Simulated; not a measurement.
Geometry relaxation, with input and output: B₃₂P₃₂F (part 1 of 3)

- system: B₃₂P₃₂F (defect cell, 65 atoms in the cell)
- method: DFT, PBEsol, PAW, plane waves

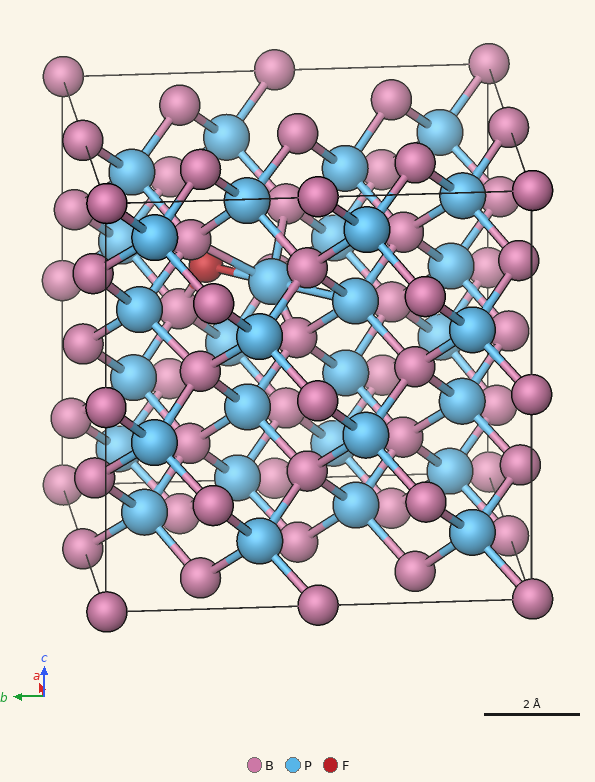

The input geometry (ball-and-stick view of the cell of the calculation, seen at an oblique angle).

Key numbers

```csv
quantity,value
outcome,converged
electrons treated,263
free energy,−29391.0329 eV
Fermi energy,10.357 eV
net moment of the cell,1.00 μB
largest force (length of the vector) at the end,0.021 eV/Å
hardware,"8 threads of Intel Xeon, 14 GiB of memory available, shared host"
wall time,56 s (CPU time 6.7 min)
peak memory,1.9 GiB
```

Remarks

The k-point mesh is coarse for a cell of this size, so the results may not be converged.

Input
```yaml
crystal:
  lattice:
    - [9.040378, 0.000000, 0.000000]
    - [0.000000, 9.040378, 0.000000]
    - [0.000000, 0.000000, 9.040378]
  atoms:
    - { symbol: B, position: [0.000472, 0.997309, 0.000250] }
    - { symbol: B, position: [0.998500, 0.999780, 0.501364] }
    - { symbol: B, position: [0.002002, 0.501050, 0.000564] }
    - { symbol: B, position: [0.000786, 0.502105, 0.501292] }
    - { symbol: B, position: [0.499317, 0.002831, 0.999946] }
    - { symbol: B, position: [0.503537, 0.001813, 0.500132] }
    - { symbol: B, position: [0.498593, 0.498150, 0.000572] }
    - { symbol: B, position: [0.503118, 0.500046, 0.499976], spin: 0.167 }
    - { symbol: B, position: [0.251035, 0.247650, 0.997903] }
    - { symbol: B, position: [0.248618, 0.248608, 0.499632] }
    - { symbol: B, position: [0.249273, 0.752007, 0.998501] }
    - { symbol: B, position: [0.248446, 0.752408, 0.504655] }
    - { symbol: B, position: [0.749809, 0.252264, 0.997577] }
    - { symbol: B, position: [0.751890, 0.251266, 0.502036] }
    - { symbol: B, position: [0.751823, 0.749182, 0.999590] }
    - { symbol: B, position: [0.748285, 0.752387, 0.502357], spin: 0.167 }
    - { symbol: B, position: [0.250392, 0.000504, 0.250718] }
    - { symbol: B, position: [0.253494, 0.003928, 0.750252] }
    - { symbol: B, position: [0.253240, 0.500914, 0.250861] }
    - { symbol: B, position: [0.248443, 0.501277, 0.749801] }
    - { symbol: B, position: [0.747963, 0.004764, 0.242264] }
    - { symbol: B, position: [0.752283, 0.996861, 0.751375] }
    - { symbol: B, position: [0.750143, 0.500073, 0.250838] }
    - { symbol: B, position: [0.751645, 0.499385, 0.749979], spin: 0.167 }
    - { symbol: B, position: [0.999179, 0.247979, 0.245852] }
    - { symbol: B, position: [0.996271, 0.249864, 0.749887] }
    - { symbol: B, position: [0.003135, 0.747300, 0.251933] }
    - { symbol: B, position: [0.998905, 0.746680, 0.747263] }
    - { symbol: B, position: [0.500768, 0.250801, 0.249111] }
    - { symbol: B, position: [0.500142, 0.249472, 0.750958] }
    - { symbol: B, position: [0.504037, 0.750876, 0.248604] }
    - { symbol: B, position: [0.501590, 0.748733, 0.748049], spin: 0.167 }
    - { symbol: P, position: [0.125479, 0.125963, 0.128420] }
    - { symbol: P, position: [0.125205, 0.125917, 0.624453] }
    - { symbol: P, position: [0.125473, 0.625350, 0.123252] }
    - { symbol: P, position: [0.123779, 0.626044, 0.624212] }
    - { symbol: P, position: [0.622245, 0.127816, 0.124020] }
    - { symbol: P, position: [0.626941, 0.124548, 0.624648] }
    - { symbol: P, position: [0.623575, 0.626684, 0.123077] }
    - { symbol: P, position: [0.554687, 0.553599, 0.622753], spin: 0.167 }
    - { symbol: P, position: [0.374134, 0.374066, 0.126005] }
    - { symbol: P, position: [0.372781, 0.375315, 0.626017] }
    - { symbol: P, position: [0.375014, 0.870589, 0.124013] }
    - { symbol: P, position: [0.372733, 0.882719, 0.621222] }
    - { symbol: P, position: [0.870747, 0.375283, 0.122783] }
    - { symbol: P, position: [0.873287, 0.373642, 0.624791] }
    - { symbol: P, position: [0.875900, 0.879681, 0.123731] }
    - { symbol: P, position: [0.880002, 0.873135, 0.630763] }
    - { symbol: P, position: [0.374990, 0.124282, 0.371997] }
    - { symbol: P, position: [0.372317, 0.123406, 0.875840] }
    - { symbol: P, position: [0.377556, 0.628410, 0.373213] }
    - { symbol: P, position: [0.373571, 0.629631, 0.879611] }
    - { symbol: P, position: [0.873969, 0.123378, 0.373709] }
    - { symbol: P, position: [0.874092, 0.125544, 0.875082] }
    - { symbol: P, position: [0.877070, 0.621976, 0.374588] }
    - { symbol: P, position: [0.876147, 0.626652, 0.878372] }
    - { symbol: P, position: [0.120288, 0.376801, 0.375992] }
    - { symbol: P, position: [0.127155, 0.373489, 0.877109] }
    - { symbol: P, position: [0.119187, 0.873633, 0.374065] }
    - { symbol: P, position: [0.124158, 0.872332, 0.874310] }
    - { symbol: P, position: [0.624676, 0.372395, 0.371544] }
    - { symbol: P, position: [0.624633, 0.373738, 0.872476] }
    - { symbol: P, position: [0.622549, 0.871104, 0.376585] }
    - { symbol: P, position: [0.625845, 0.874757, 0.878837] }
    - { symbol: F, position: [0.693576, 0.693694, 0.623326], spin: 0.167 }
  symmetry: { detect: false }
kpoints:
  mp_grid: { grid: [1, 1, 1], shift: [0.25, 0.25, 0.25] }
hamiltonian:
  xc: pbesol
magnetization:
  spin_polarized: true
scf:
  occupations: { method: fermi_dirac, width: 0.01 }
relax:
  f_tol: 0.03
  max_steps: 80
  escape_saddle: false
  adjacent_minimum: "off"
output:
  forces: true
  eigenvalues: true
  populations: true
```

Launch command:
```bash
dft run in.yaml --threads 8 --pin off --max-ram 13300MiB --runs-dir r --events-out ev --progress --plain
```

Output
```
Pseudopotentials: kind: paw
Functional definition: PBEsol
  exchange = pbesol_x
  correlation = pbesol_c
Crystal: 65 atoms, lattice volume = 738.856 Å³
Basis set: ecut = 420 eV, 14411 PW (Γ), exchange–correlation on 128×128×128 points (8 copies of the dense FFT grid, shifted against one another)
Bands: 198, of which v1, the nominal top of the filled ones, is band 132 counted from 1 (131 counted from 0)
Symmetry: 1 space group operations
k-points: 1
Non-local potential: B, projectors of the file, l = 0: 2, l = 1: 2, l = 2: 1
Non-local potential: P, projectors of the file, l = 0: 2, l = 1: 2, l = 2: 2
Non-local potential: F, projectors of the file, l = 0: 2, l = 1: 2, l = 2: 1
PAW form: soft (Blöchl's): semilocal exchange-correlation on the pseudo side does not see the compensation charge
PAW frozen core: B, regenerated for the run's functional, and the local potential with it (the file was generated under x = pbe(κ = 0.804, μ = 0.2195149727645171), c = pbe(β = 0.06672455060314922))
PAW frozen core: P, regenerated for the run's functional, and the local potential with it (the file was generated under x = pbe(κ = 0.804, μ = 0.2195149727645171), c = pbe(β = 0.06672455060314922))
PAW frozen core: F, regenerated for the run's functional, and the local potential with it (the file was generated under x = pbe(κ = 0.804, μ = 0.2195149727645171), c = pbe(β = 0.06672455060314922))
PAW one-centre angular grid: B, 110 points (default); XC on 64 Gauss nodes
PAW one-centre angular grid: P, 110 points (default); XC on 64 Gauss nodes
PAW one-centre angular grid: F, 110 points (default); XC on 64 Gauss nodes
Initial density: superposition of atomic densities (chi_scale 0.1, normalization cell, long waves 10 % of neutral atoms (reshape's long-wave potential 1.10 eV rms, cloud 1.41 Å wide))
Starting moments: Σ|m| = 1.002 μB on 6 of 65 sites
Initial wavefunctions: pseudopotential atomic-orbital guess
Functional: x = pbesol(κ = 0.804, μ = 0.12345679012345678), c = pbesol(β = 0.046)
SCF iter   1: F=—  HF=-29437.659048 eV  |F-HF|=—  |Δ(HF+E_count)|=         —  Δρ=9.03e-2 (↑9.03e-2 ↓8.72e-2)  dr2=4.26e2  dr2_m=4.47e-2  M=0.405 μB ∫|m|=0.484 μB  β_m=0.30  ethr=3.10e-3  ⟨swp⟩=8.0  Hψ=2021  notcnv=0  defer=32
preconditioner: auto → Kerker (q_TF=auto, 2.297 Å⁻¹)  [metal: Δε(μ)=0.017 eV  Ē_g=10.996 eV  σ=0.010 eV  W_gap=0.41  n_scr=146 (ndim 8)  ℏωp=22.2 eV  f_vac=0.000  D(μ)=41.79/eV (n_scr^D=436)]
spin=Collinear: Kerker preconditioning applied to the charge; magnetization (m = ρ↑ − ρ↓) channel mixes plain (no charge-response kernel on spin).
SCF iter   2: F=—  HF=-29398.079009 eV  |F-HF|=—  |Δ(HF+E_count)|=    3.96e1  Δρ=3.76e-2 (↑3.68e-2 ↓3.76e-2)  dr2=5.80e1  dr2_m=2.94e-2  M=0.532 μB ∫|m|=0.573 μB  β_m=0.30  ethr=3.10e-3  ⟨swp⟩=5.0  Hψ=966  notcnv=0  defer=120
preconditioner: auto → Resta (q_TF=auto, 2.297 Å⁻¹)  ε∞=5.1  [insulator: Δε(μ)=0.024 eV  Ē_g=10.966 eV  σ=0.010 eV  W_gap=0.53  n_scr=146 (ndim 8)  ℏωp=22.1 eV  f_vac=0.000  D(μ)=35.84/eV (n_scr^D=340)  ε∞_Penn≈5.1]
spin=Collinear: Resta preconditioning applied to the charge; magnetization (m = ρ↑ − ρ↓) channel mixes plain (no charge-response kernel on spin).
SCF iter   3: F=—  HF=-29387.477457 eV  |F-HF|=—  |Δ(HF+E_count)|=    1.06e1  Δρ=2.25e-2 (↑2.23e-2 ↓2.25e-2)  dr2=2.33e1  dr2_m=1.72e-2  M=0.770 μB ∫|m|=0.796 μB  β_m=0.30  ethr=3.10e-3  ⟨swp⟩=3.0  Hψ=734  notcnv=0  defer=120
SCF iter   4: F=—  HF=-29381.081332 eV  |F-HF|=—  |Δ(HF+E_count)|=    6.40e0  Δρ=8.18e-3 (↑8.18e-3 ↓7.34e-3)  dr2=2.70e0  dr2_m=1.82e-2  M=0.945 μB ∫|m|=0.971 μB  β_m=0.30  ethr=3.10e-3  ⟨swp⟩=4.0  Hψ=571  notcnv=0  defer=120
SCF iter   5: F=—  HF=-29380.421232 eV  |F-HF|=—  |Δ(HF+E_count)|=   6.60e-1  Δρ=4.05e-3 (↑3.85e-3 ↓4.05e-3)  dr2=2.92e-1  dr2_m=1.29e-2  M=0.991 μB ∫|m|=1.021 μB  β_m=0.30  ethr=1.03e-3  ⟨swp⟩=3.0  Hψ=744  notcnv=0  defer=120
SCF iter   6: F=—  HF=-29380.387739 eV  |F-HF|=—  |Δ(HF+E_count)|=   3.35e-2  Δρ=2.71e-3 (↑2.33e-3 ↓2.71e-3)  dr2=8.05e-2  dr2_m=7.86e-3  M=0.998 μB ∫|m|=1.035 μB  β_m=0.30  ethr=1.11e-4  ⟨swp⟩=4.0  Hψ=559  notcnv=0  defer=120
SCF iter   7: F=—  HF=-29380.380386 eV  |F-HF|=—  |Δ(HF+E_count)|=   7.35e-3  Δρ=1.16e-3 (↑1.16e-3 ↓1.01e-3)  dr2=1.11e-2  dr2_m=4.63e-3  M=0.999 μB ∫|m|=1.042 μB  β_m=0.30  ethr=3.06e-5  ⟨swp⟩=2.5  Hψ=553  notcnv=0  defer=120
Mixer restart at iter 7: flushing history
spin-set hold released at iteration 7 (site moments contracting): the magnetisation degrees of freedom join the quasi-Newton model from the next iteration; the mixer history was flushed
SCF iter   8: F=—  HF=-29380.384268 eV  |F-HF|=—  |Δ(HF+E_count)|=   3.88e-3  Δρ=8.37e-4 (↑8.37e-4 ↓7.75e-4)  dr2=5.42e-3  dr2_m=2.76e-3  M=1.000 μB ∫|m|=1.049 μB  β_m=0.65  ethr=4.21e-6  ⟨swp⟩=2.0  Hψ=671  notcnv=0  defer=120
SCF iter   9: F=—  HF=-29380.390526 eV  |F-HF|=—  |Δ(HF+E_count)|=   6.26e-3  Δρ=2.25e-4 (↑2.25e-4 ↓1.75e-4)  dr2=5.83e-4  dr2_m=1.10e-4  M=1.000 μB ∫|m|=1.067 μB  β_m=0.65  ethr=2.06e-6  ⟨swp⟩=3.0  Hψ=557  notcnv=0  defer=120
SCF iter  10: F=—  HF=-29380.390770 eV  |F-HF|=—  |Δ(HF+E_count)|=   2.44e-4  Δρ=4.05e-5 (↑4.05e-5 ↓3.98e-5)  dr2=2.96e-5  dr2_m=3.29e-6  M=1.000 μB ∫|m|=1.072 μB  β_m=0.71  ethr=2.22e-7  ⟨swp⟩=3.0  Hψ=542  notcnv=0  defer=120
SCF iter  11: F=—  HF=-29380.390777 eV  |F-HF|=—  |Δ(HF+E_count)|=   7.26e-6  Δρ=1.22e-5 (↑1.22e-5 ↓1.19e-5)  dr2=3.13e-6  dr2_m=3.86e-7  M=1.000 μB ∫|m|=1.072 μB  β_m=0.83  ethr=8.56e-9  ⟨swp⟩=20.0  Hψ=2742  notcnv=0
SCF iter  12: F=-29380.390778 eV  HF=-29380.390778 eV  |F-HF|=5.34e-8  |Δ(HF+E_count)|=   1.16e-6  Δρ=2.85e-6 (↑2.54e-6 ↓2.85e-6)  dr2=2.24e-7  dr2_m=1.75e-8  M=1.000 μB ∫|m|=1.071 μB  ethr=1.19e-9  ⟨swp⟩=3.5  Hψ=838  notcnv=0
SCF 1 converged in 12 iterations: F = -29380.390778 eV  dr2 = 2.24e-7
  greatest PAW one-centre occupation: 0.947 electrons in one spin orbital (limit 2), on the F atom at site 64 (counted from 0), in its partial waves of l = 0
relax step   1: F+E_penalty+E_count = -29380.39077801 eV  Δ(F+E_penalty+E_count) = +0.000e0 eV  max|allowed force component| = 3.635e1 eV/Å  Δτ_max = 0.0000 Å  (12 SCF iters, dr2 threshold 2.25e-5 eV, accepted)
Initial density: handed on by an earlier stage of this run
Starting moments: Σ|m| = 1.002 μB on 6 of 65 sites; this step starts from the density that it was given
Initial wavefunctions: those handed on with the density
iter 1 solved again at ethr=6.05e-4 eV; its pass at ethr=3.10e-3 eV (dr2=1.59e0 eV) is discarded
SCF iter   1: F=—  HF=-29388.235390 eV  |F-HF|=—  |Δ(HF+E_count)|=         —  Δρ=7.88e-3 (↑7.88e-3 ↓7.62e-3)  dr2=1.64e0  dr2_m=5.26e-3  M=1.000 μB ∫|m|=1.077 μB  β_m=0.30  ethr=6.05e-4  ⟨swp⟩=1.0  Hψ=1570  notcnv=0  defer=112
preconditioner: auto → Resta (q_TF=auto, 2.297 Å⁻¹)  ε∞=5.1  [insulator: Δε(μ)=0.276 eV  Ē_g=10.847 eV  σ=0.010 eV  W_gap=1.00  n_scr=146 (ndim 8)  ℏωp=22.1 eV  f_vac=0.000  D(μ)=0.00/eV (n_scr^D=0)  ε∞_Penn≈5.1]
spin=Collinear: Resta preconditioning applied to the charge; magnetization (m = ρ↑ − ρ↓) channel mixes plain (no charge-response kernel on spin).
SCF iter   2: F=—  HF=-29387.920014 eV  |F-HF|=—  |Δ(HF+E_count)|=   3.15e-1  Δρ=5.30e-3 (↑5.30e-3 ↓5.13e-3)  dr2=6.53e-1  dr2_m=2.70e-3  M=1.000 μB ∫|m|=1.074 μB  β_m=0.56  ethr=6.05e-4  ⟨swp⟩=2.0  Hψ=479  notcnv=0  defer=112
SCF iter   3: F=—  HF=-29387.713706 eV  |F-HF|=—  |Δ(HF+E_count)|=   2.06e-1  Δρ=8.47e-4 (↑8.20e-4 ↓8.47e-4)  dr2=1.06e-2  dr2_m=9.46e-5  M=1.000 μB ∫|m|=1.070 μB  β_m=0.68  ethr=2.48e-4  ⟨swp⟩=2.5  Hψ=559  notcnv=0  defer=118
SCF iter   4: F=—  HF=-29387.712323 eV  |F-HF|=—  |Δ(HF+E_count)|=   1.38e-3  Δρ=1.66e-4 (↑1.57e-4 ↓1.66e-4)  dr2=6.11e-4  dr2_m=4.33e-6  M=1.000 μB ∫|m|=1.069 μB  β_m=0.75  ethr=4.03e-6  ⟨swp⟩=2.0  Hψ=672  notcnv=0  defer=120
iter 5 did not close the SCF: its close was put off for a magnetic moment that had not settled (scf_convergence_deferred on its scf_iter line)
relax step   2: F+E_penalty+E_count = -29387.71233085 eV  Δ(F+E_penalty+E_count) = -7.322e0 eV  max|allowed force component| = 1.590e1 eV/Å  Δτ_max = 0.1977 Å  (6 SCF iters, dr2 threshold 1.00e-4 eV, accepted)
preconditioner: auto → Resta (q_TF=auto, 2.297 Å⁻¹)  ε∞=5.1  [insulator: Δε(μ)=0.330 eV  Ē_g=10.845 eV  σ=0.010 eV  W_gap=1.00  n_scr=146 (ndim 8)  ℏωp=22.1 eV  f_vac=0.000  D(μ)=0.00/eV (n_scr^D=0)  ε∞_Penn≈5.1]
spin=Collinear: Resta preconditioning applied to the charge; magnetization (m = ρ↑ − ρ↓) channel mixes plain (no charge-response kernel on spin).
relax step   3: F+E_penalty+E_count = -29390.40520180 eV  Δ(F+E_penalty+E_count) = -2.693e0 eV  max|allowed force component| = 5.220e0 eV/Å  Δτ_max = 0.1938 Å  (6 SCF iters, dr2 threshold 1.00e-4 eV, accepted)
preconditioner: auto → Resta (q_TF=auto, 2.297 Å⁻¹)  ε∞=5.1  [insulator: Δε(μ)=0.373 eV  Ē_g=10.847 eV  σ=0.010 eV  W_gap=1.00  n_scr=146 (ndim 8)  ℏωp=22.1 eV  f_vac=0.000  D(μ)=0.00/eV (n_scr^D=0)  ε∞_Penn≈5.1]
spin=Collinear: Resta preconditioning applied to the charge; magnetization (m = ρ↑ − ρ↓) channel mixes plain (no charge-response kernel on spin).
```
